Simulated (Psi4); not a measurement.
## Excited-state calculation, with input and output: CH3ClSi

System: CH3ClSi.
Method: CIS/pcseg-2, RHF (Psi4 1.11).

The geometry comes from this level: PBE0-D4/def2-TZVP.

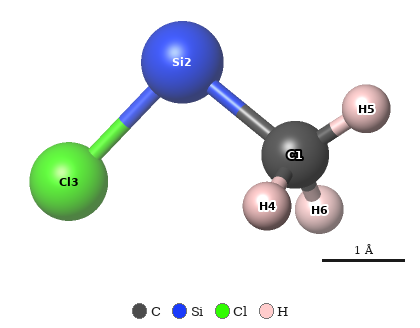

Fig. 1: The structure as given in the input (ball-and-stick view, seen at a tilt; atoms are numbered from 1 in the order of the input). Bond lengths as drawn: Cl–Si 2.09 Å, C–H 1.09 to 1.10 Å and C–Si 1.89 Å.

### Key numbers

```tsv
quantity	value
outcome	converged
total energy	−784.270679 hartree
basis functions	140
HOMO of the SCF reference	−9.06 eV
LUMO of the SCF reference	0.64 eV
lowest excitation	3.38 eV
hardware	1 thread of Intel Xeon @ 2.50GHz (Skylake/Cascade Lake), 16 GiB of memory available, shared host
wall time	4.2 s
peak memory	0.24 GiB
```

### Remarks

Settings noted for this run: screening set to schwarz; df_basis_scf set to def2-universal-jfit; soscf set to true. These settings are looser than, or depart from, a standard set-up, so the numbers are not reference values for this system. Also noted for this run: Coulomb fitting set used for exchange.

### The input (calc.py)
```python
import psi4

psi4.set_memory(1600000000)
psi4.set_num_threads(1)
psi4.set_output_file('ch3clsi.out', False)

mol = psi4.geometry("""
0 1
C
Si 1 1.887153
Cl 2 2.093091 1 98.25252
H 1 1.096009 2 110.16974 3 -58.83986
H 1 1.092776 4 109.02208 2 122.75802
H 1 1.095982 5 109.02846 4 -116.15598
""")

options = {'basis': 'pcseg-2', 'save_jk': True, 'screening': 'schwarz', 'df_basis_scf': 'def2-universal-jfit', 'soscf': True}
psi4.set_options(options)

from psi4.driver.procrouting.response.scf_response import tdscf_excitations
e_tot, wfn = psi4.energy('hf', return_wfn=True)
states = tdscf_excitations(wfn, states=5, tda=True)
for k, s in enumerate(states, 1):
    print(f"root {k}: {s['EXCITATION ENERGY'] * 27.211386:.4f} eV  f = {s['OSCILLATOR STRENGTH (LEN)']:.4f}  {s['SYMMETRY']}")
print('E =', round(e_tot, 9))
```

Launch command:
```bash
python calc.py
```

### Output
```
Psi4 1.11 release

   => Loading Basis Set <=

    Name: PCSEG-2
    Role: ORBITAL
    Keyword: BASIS

         ---------------------------------------------------------
                                   SCF
                              RHF Reference
                        1 Threads,   1525 MiB Core
         ---------------------------------------------------------

  ==> Geometry <==

    Molecular point group: c1
    Full point group: C1

    Geometry (in Angstrom), charge = 0, multiplicity = 1:

       Center              X                  Y                   Z               Mass
    ------------   -----------------  -----------------  -----------------  -----------------
         C           -0.000004988736     0.929684107178    -1.643302321945    12.000000000000
         SI          -0.000004988736     0.929684107178     0.243850678055    27.976926534650
         CL          -0.000004988736    -1.141733091928     0.544284899689    34.968852682000
         H            0.880361343477     0.397352049541    -2.021208963327     1.007825032230
         H           -0.001490420488     1.945864215811    -2.045216699003     1.007825032230
         H           -0.878499941259     0.394543715289    -2.021519090060     1.007825032230

  Running in c1 symmetry.

  Rotational constants: A =      0.55321  B =      0.14814  C =      0.11943 [cm^-1]
  Rotational constants: A =  16584.70012  B =   4441.20206  C =   3580.48778 [MHz]
  Nuclear repulsion =  128.153237563416525

  Charge       = 0
  Multiplicity = 1
  Electrons    = 40
  Nalpha       = 20
  Nbeta        = 20

  ==> Algorithm <==

  SCF Algorithm Type is DF.
  DIIS enabled.
  MOM disabled.
  Fractional occupation disabled.
  Guess Type is SAD.
  Energy threshold   = 1.00e-06
  Density threshold  = 1.00e-06
  Integral threshold = 1.00e-12

  ==> Primary Basis <==

  Basis Set: PCSEG-2
    Blend: PCSEG-2
    Number of shells: 52
    Number of basis functions: 140
    Number of Cartesian functions: 158
    Spherical Harmonics?: true
    Max angular momentum: 3

   => Loading Basis Set <=

    Name: DEF2-UNIVERSAL-JFIT
    Role: JKFIT
    Keyword: DF_BASIS_SCF

  ==> Integral Setup <==

  DFHelper Memory: AOs need 0.031 GiB; user supplied 1.118 GiB.
  SCF_SUBTYPE=INCORE selected. In-core MEM_DF algorithm will be used.
  Using in-core AOs.

  ==> MemDFJK: Density-Fitted J/K Matrices <==

    J tasked:                   Yes
    K tasked:                   Yes
    wK tasked:                   No
    Memory [MiB]:              1144
    Algorithm:                 Core
    Schwarz Cutoff:           1E-12
    Mask sparsity (%):       2.4286
    Fitting Condition:        1E-10

   => Auxiliary Basis Set <=

  Basis Set: DEF2-UNIVERSAL-JFIT
    Blend: DEF2-UNIVERSAL-JFIT
    Number of shells: 64
    Number of basis functions: 184
    Number of Cartesian functions: 223
    Spherical Harmonics?: true
    Max angular momentum: 4

  Minimum eigenvalue in the overlap matrix is 1.9406771417E-03.
  Reciprocal condition number of the overlap matrix is 2.5927545216E-04.
    Using symmetric orthogonalization.

  ==> Pre-Iterations <==

  SCF Guess: Superposition of Atomic Densities via on-the-fly atomic UHF (no occupation information).

   -------------------------
    Irrep   Nso     Nmo
   -------------------------
     A        140     140
   -------------------------
    Total     140     140
   -------------------------

  ==> Iterations <==

                           Total Energy        Delta E     RMS |[F,P]|

   @DF-RHF iter SAD:  -783.64709255683715   -7.83647e+02   0.00000e+00
   @DF-RHF iter   1:  -784.17509051729746   -5.27998e-01   2.91001e-03 DIIS/ADIIS
   @DF-RHF iter   2:  -784.25114193255558   -7.60514e-02   1.32688e-03 DIIS/ADIIS
   @DF-RHF iter   3:  -784.26940959993226   -1.82677e-02   2.13005e-04 SOSCF, nmicro=5
   @DF-RHF iter   4:  -784.27067855889902   -1.26896e-03   3.00527e-06 SOSCF, nmicro=5
   @DF-RHF iter   5:  -784.27067873499982   -1.76101e-07   4.66024e-08 SOSCF, nmicro=conv
  Energy and wave function converged.

  ==> Post-Iterations <==

    Orbital Energies [Eh]
    ---------------------

    Doubly Occupied:

       1A   -104.701051     2A    -68.794608     3A    -11.209518
       4A    -10.263210     5A     -7.676008     6A     -7.658023
       7A     -7.655566     8A     -5.927059     9A     -3.937532
      10A     -3.930861    11A     -3.911844    12A     -1.086852
      13A     -0.955743    14A     -0.638944    15A     -0.575627
      16A     -0.568091    17A     -0.496422    18A     -0.465859
      19A     -0.456962    20A     -0.332824

    Virtual:

      21A      0.023481    22A      0.097176    23A      0.119281
      24A      0.147854    25A      0.154082    26A      0.165694
      27A      0.255468    28A      0.258431    29A      0.281089
      30A      0.293582    31A      0.317593    32A      0.336534
      33A      0.426745    34A      0.453326    35A      0.478214
      36A      0.497817    37A      0.512365    38A      0.514611
      39A      0.539285    40A      0.598655    41A      0.605526
      42A      0.629441    43A      0.651527    44A      0.767854
      45A      0.823047    46A      0.829784    47A      0.873542
      48A      0.912720    49A      0.942758    50A      0.966449
      51A      0.978350    52A      1.002095    53A      1.136927
      54A      1.174577    55A      1.185898    56A      1.238772
      57A      1.292451    58A      1.293663    59A      1.360008
      60A      1.376445    61A      1.383172    62A      1.442498
      63A      1.446499    64A      1.494200    65A      1.518349
      66A      1.648245    67A      1.664812    68A      1.715411
      69A      1.829600    70A      1.903893    71A      1.918041
      72A      1.933060    73A      1.966933    74A      2.029055
      75A      2.068801    76A      2.120383    77A      2.210658
      78A      2.220471    79A      2.442446    80A      2.450127
      81A      2.467574    82A      2.475152    83A      2.506471
      84A      2.548593    85A      2.569840    86A      2.581266
      87A      2.620351    88A      2.706114    89A      2.722226
      90A      2.820907    91A      2.883635    92A      2.942808
      93A      3.515308    94A      3.526044    95A      3.553979
      96A      3.570075    97A      3.622334    98A      3.660820
      99A      3.722089   100A      3.764893   101A      3.860311
     102A      3.870416   103A      3.976246   104A      4.064890
     105A      4.078417   106A      4.123915   107A      4.131969
     108A      4.164644   109A      4.212192   110A      4.244344
     111A      4.395985   112A      4.420883   113A      4.484860
     114A      4.504250   115A      4.581751   116A      4.643558
     117A      4.777823   118A      4.801923   119A      4.856409
     120A      4.900102   121A      4.902076   122A      4.946461
     123A      4.946980   124A      5.010605   125A      5.052714
     126A      5.139249   127A      5.452386   128A      5.487157
     129A      5.514623   130A      5.957389   131A      6.022386
     132A      6.061298   133A      6.151213   134A      6.189410
     135A      6.191381   136A      6.220042   137A      6.500163
     138A      6.523637   139A     13.811514   140A     33.003716

    Final Occupation by Irrep:
              A
    DOCC [    20 ]
    NA   [    20 ]
    NB   [    20 ]

  @DF-RHF Final Energy:  -784.27067873499982

   => Energetics <=

    Nuclear Repulsion Energy =            128.1532375634165248
    One-Electron Energy =               -1342.3626349948233383
    Two-Electron Energy =                 429.9387186964070224
    Total Energy =                       -784.2706787349998194

Computation Completed

Properties will be evaluated at   0.000000,   0.000000,   0.000000 [a0]

Properties computed using the SCF density matrix

 Multipole Moments:

 ------------------------------------------------------------------------------------
     Multipole            Electronic (a.u.)      Nuclear  (a.u.)        Total (a.u.)
 ------------------------------------------------------------------------------------

 L = 1.  Multiply by 2.5417464519 to convert [e a0] to [Debye]
 Dipole X            :         -0.0003667            0.0003522           -0.0000144
 Dipole Y            :         -3.0704440            3.6320150            0.5615710
 Dipole Z            :          5.6427889           -6.2002026           -0.5574137
 Magnitude           :                                                    0.7912471

 ------------------------------------------------------------------------------------

	total time  =          1 seconds =       0.02 minutes

******************************************************************************************
**********                               WARNING                                **********
**********       The names of excited state variables changed between 1.5       **********
**********     and 1.6. For a quick solution, remove the symmetry specifier     **********
**********   from the variable name. For full details, see 'Notes on Psivars'   **********
**********                        in the documentation.                         **********
******************************************************************************************

         ---------------------------------------------------------
                         TDSCF excitation energies
         ---------------------------------------------------------

  ==> Options <==

     Residual threshold  : 1.0000e-04
     Initial guess       : denominators
     Reference           : RHF
     Solver type         : TDA (Davidson)

  ==> Requested Excitations <==

      5 singlet states with A symmetry

  ==> Seeking the lowest 5 singlet states with A symmetry

                         Generalized Davidson Solver

  ==> Options <==

    Max number of iterations        = 60
    Eigenvector tolerance           = 1.0000e-04
    Max number of expansion vectors = 1000

  => Iterations <=
                           Max[D[value]]     Max[|R|]   # vectors
  DavidsonSolver iter   1:   2.98075e-01  1.04044e-01     20
  DavidsonSolver iter   2:   1.32738e-02  3.48942e-02     25
  DavidsonSolver iter   3:   1.36993e-03  1.36775e-02     30
  DavidsonSolver iter   4:   3.80902e-04  1.71518e-02     35
  DavidsonSolver iter   5:   2.77189e-04  1.01157e-02     40
  DavidsonSolver iter   6:   5.48333e-05  4.09065e-03     45
  DavidsonSolver iter   7:   8.06717e-06  1.43449e-03     49
  DavidsonSolver iter   8:   1.57468e-06  1.97920e-03     50
  DavidsonSolver iter   9:   2.55688e-03  3.43306e-02     51
  DavidsonSolver iter  10:   3.08010e-04  8.84141e-03     52
  DavidsonSolver iter  11:   2.15905e-05  1.83992e-03     53
  DavidsonSolver iter  12:   1.37956e-06  5.06693e-04     54
  DavidsonSolver iter  13:   1.37750e-07  1.68243e-04     55
  DavidsonSolver iter  14:   1.01579e-08  6.97840e-05     56      Converged

******************************************************************************************
**********                               WARNING                                **********
**********  Length-gauge rotatory strengths are **NOT** gauge-origin invariant  **********
******************************************************************************************

                                    Excitation Energy         Total Energy        Oscillator Strength             Rotatory Strength
     #   Sym: GS->ES (Trans)        au              eV              au          au (length)    au (velocity)    au (length)    au (velocity)
    ---- -------------------- --------------- --------------- --------------- --------------- --------------- --------------- ---------------
     1        A->A (1 A)       0.12419         3.37928        -784.14649       0.0596          0.0013         -0.0000          0.0000
     2        A->A (1 A)       0.24037         6.54069        -784.03031       0.2742          0.1177          0.0000         -0.0000
     3        A->A (1 A)       0.25724         6.99978        -784.01344       0.0196          0.0012         -0.0000         -0.0000
     4        A->A (1 A)       0.27172         7.39380        -783.99896       0.4207          0.3554          0.0003          0.0003
     5        A->A (1 A)       0.28534         7.76449        -783.98534       0.0046          0.0007         -0.0002         -0.0002

Contributing excitations
Only contributions with abs(coeff) > 1.00e-01 will be printed:

Excited State    1 (1 A):   0.12419 au   366.89 nm f = 0.0596
  Sums of squares: Xssq =  1.000000e+00
     20a  ->  21a     0.974055 (94.878%)
     20a  ->  27a     0.162105 ( 2.628%)

Excited State    2 (1 A):   0.24037 au   189.56 nm f = 0.2742
  Sums of squares: Xssq =  1.000000e+00
     18a  ->  21a    -0.133741 ( 1.789%)
     20a  ->  22a     0.635294 (40.360%)
     20a  ->  23a    -0.666794 (44.461%)
     20a  ->  24a     0.142331 ( 2.026%)
     20a  ->  26a    -0.250415 ( 6.271%)
     20a  ->  30a    -0.132424 ( 1.754%)

Excited State    3 (1 A):   0.25724 au   177.13 nm f = 0.0196
  Sums of squares: Xssq =  1.000000e+00
     17a  ->  21a     0.258363 ( 6.675%)
     19a  ->  21a     0.941854 (88.709%)
     19a  ->  27a     0.130393 ( 1.700%)

Excited State    4 (1 A):   0.27172 au   167.69 nm f = 0.4207
  Sums of squares: Xssq =  1.000000e+00
     18a  ->  21a     0.103430 ( 1.070%)
     20a  ->  22a     0.630096 (39.702%)
     20a  ->  23a     0.551438 (30.408%)
     20a  ->  24a     0.394774 (15.585%)
     20a  ->  26a     0.290756 ( 8.454%)

Excited State    5 (1 A):   0.28534 au   159.68 nm f = 0.0046
  Sums of squares: Xssq =  1.000000e+00
     17a  ->  21a    -0.925604 (85.674%)
     17a  ->  27a    -0.141867 ( 2.013%)
     19a  ->  21a     0.263707 ( 6.954%)

******************************************************************************************
**********                               WARNING                                **********
**********       The names of excited state variables changed between 1.5       **********
**********     and 1.6. For a quick solution, remove the symmetry specifier     **********
**********   from the variable name. For full details, see 'Notes on Psivars'   **********
**********                        in the documentation.                         **********
******************************************************************************************
```

### Standard output
```
root 1: 3.3793 eV  f = 0.0596  A
root 2: 6.5407 eV  f = 0.2742  A
root 3: 6.9998 eV  f = 0.0196  A
root 4: 7.3938 eV  f = 0.4207  A
root 5: 7.7645 eV  f = 0.0046  A
E = -784.270678735
```

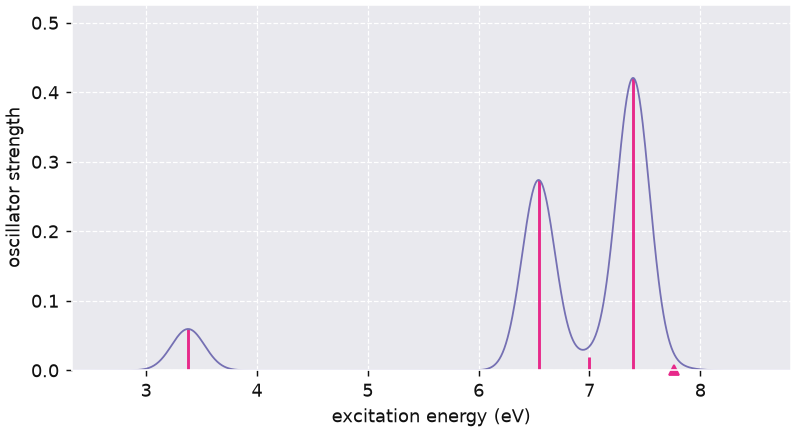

Fig. 2: Computed excitations as sticks (degenerate states added up, dark ones marked on the axis), with a Gaussian envelope of 0.35 eV full width at half maximum, scaled to the tallest. Of the 5 states the lowest lies at 3.38 eV (f = 0.060); the strongest line is at 7.39 eV, or 168 nm (f = 0.421).

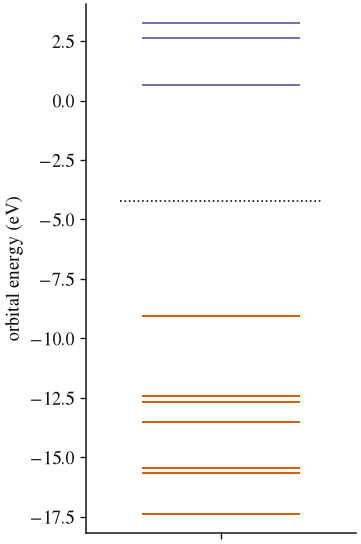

Fig. 3: Orbital energies near the frontier (SCF reference); the dotted line parts filled from empty levels, and levels within 0.02 eV of each other stand side by side. Highest filled −9.06 eV, lowest empty 0.64 eV, 9.70 eV apart.
